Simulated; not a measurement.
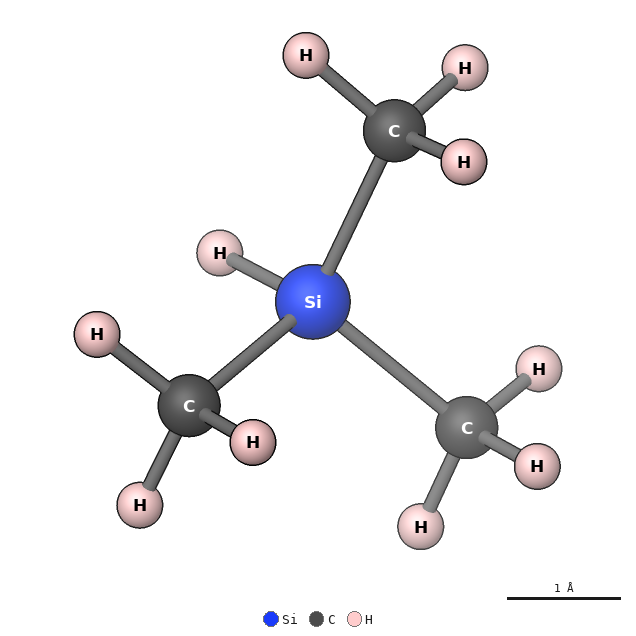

Distant atoms are faded towards the background colour. The geometry was computed by an optimisation with PBE0-D4/def2-TZVP. Masses are those of the most abundant isotopes; constants are for the rigid equilibrium geometry.

Q: What kind of rotor is it, and what are its rotational constants in cm⁻¹?

A: An oblate symmetric top (C3v): A = B = 0.178, C = 0.105 cm⁻¹.

The PBE0-D4/def2-TZVP relaxation behind this (14 atoms in its input) needed 13 s of wall time on 8 threads of Intel Xeon at 2.5 GHz. The host was shared, and the program was a development build.
